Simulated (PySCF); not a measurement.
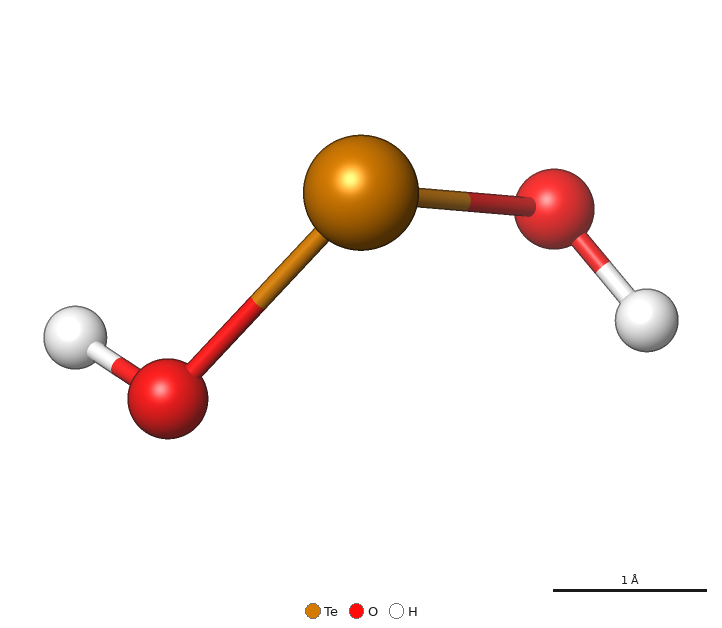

A ball-and-stick model of a molecule.

The geometry was computed by an optimisation with PBE0/def2-TZVP with core potentials.

Give the formula.

H2O2Te, 5 atoms: 2 hydrogen, 2 oxygen and 1 tellurium.

How many atoms are distinct by symmetry?

3: 1 Te, 2 O, 2 H.

Count the bonded pairs by element.

2 O–Te, 2 O–H.

Give a SMILES string for it.

O[Te]O

The parts below concern this one geometry. Atoms keep their numbers from picture to picture.

Geometry

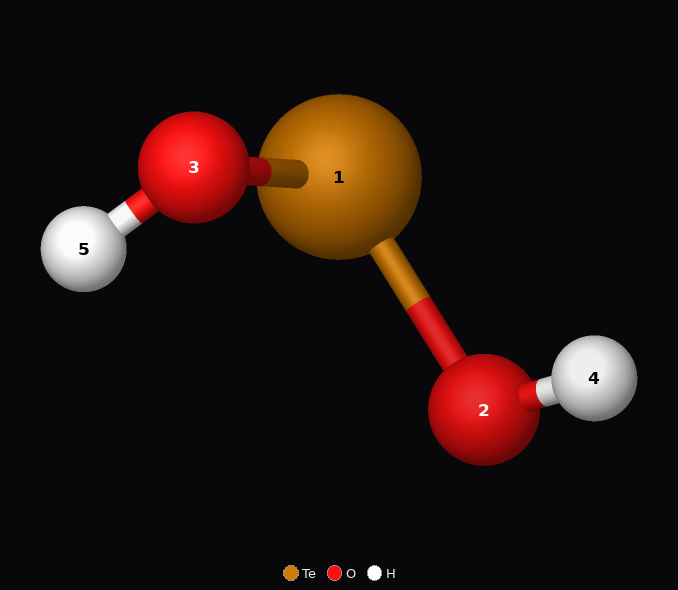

List the bonds and their lengths.

```csv
bond,length (Å),order
Te1–O2,1.949,single
Te1–O3,1.949,single
O2–H4,0.962,single
O3–H5,0.962,single
```

Vibrations

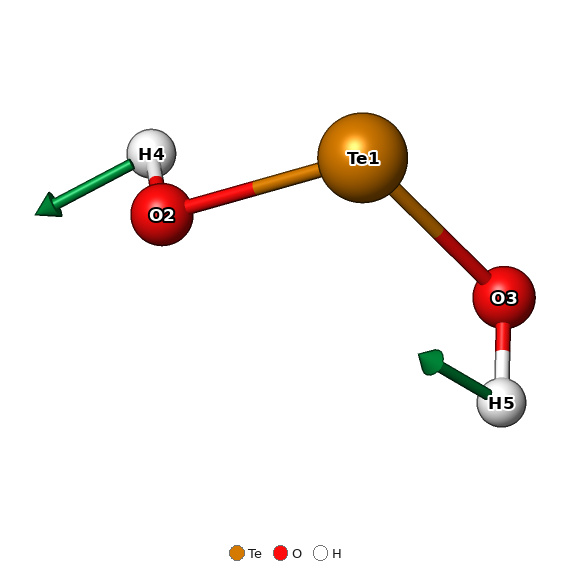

The arrows show one normal mode. Harmonic vibrations computed with RKS-based PBE0, Te def2-TZVP with ECP28, O def2-TZVP, H def2-TZVP; scalar-relativistic core potentials; density fitting (PySCF 2.14.0) at a stationary point of the same level.

Describe the motion.

Mostly H–O–Te bending.

At what wavenumber does it lie?

1008 cm⁻¹, symmetry b in C2, infrared intensity 60 km/mol; it is mode 6 of 9 counted from the lowest.

Dipole moment

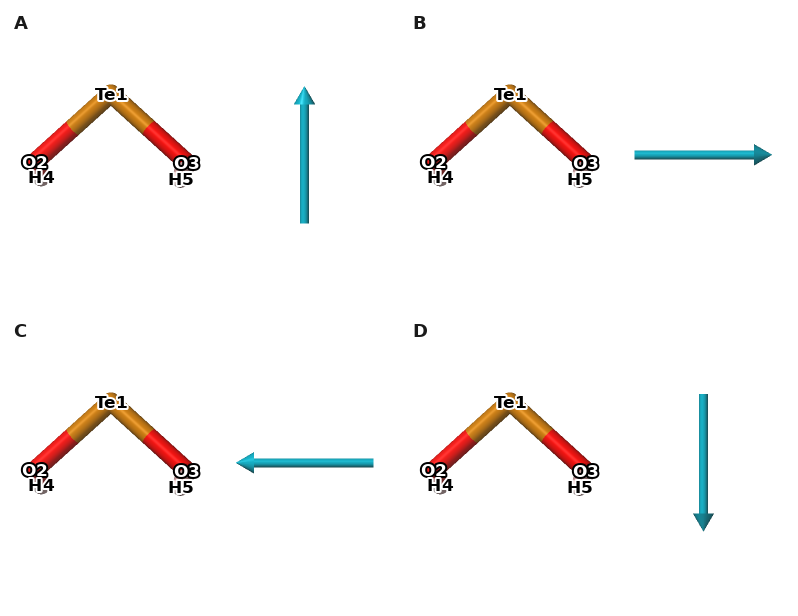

The same molecule four times, each with an arrow. Level of theory: RKS-based PBE0, Te def2-TZVP with ECP28, O def2-TZVP, H def2-TZVP; scalar-relativistic core potentials; density fitting (PySCF 2.14.0).

Which arrow points along the dipole moment, from the negative to the positive end?

A. The dipole moment is 0.64 D; it points from the side of H4, H5 to the side of Te1 (the outermost atoms at the two ends).

Charges

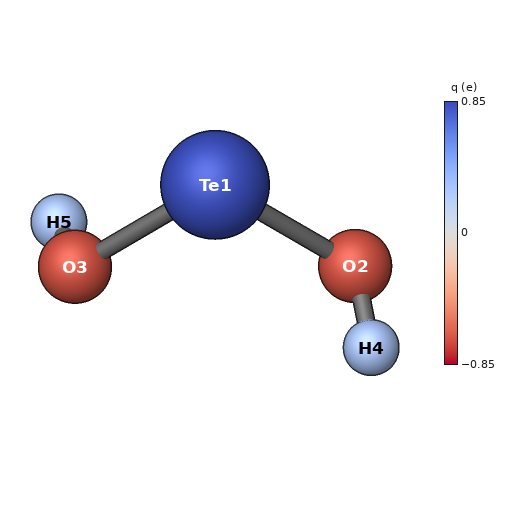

Atoms are coloured by their atomic polar tensor charges. Properties computed with RKS-based PBE0, Te def2-TZVP with ECP28, O def2-TZVP, H def2-TZVP; scalar-relativistic core potentials; density fitting (PySCF 2.14.0).

List the atomic polar tensor charges.

```json
{"atom": "Te1", "value (e)": "0.82"}
{"atom": "O2", "value (e)": "−0.67"}
{"atom": "O3", "value (e)": "−0.67"}
{"atom": "H4", "value (e)": "0.26"}
{"atom": "H5", "value (e)": "0.26"}
```

Time and hardware: the PySCF run behind this (5 atoms in its input) needed 33 s on 4 threads (processor not recorded).
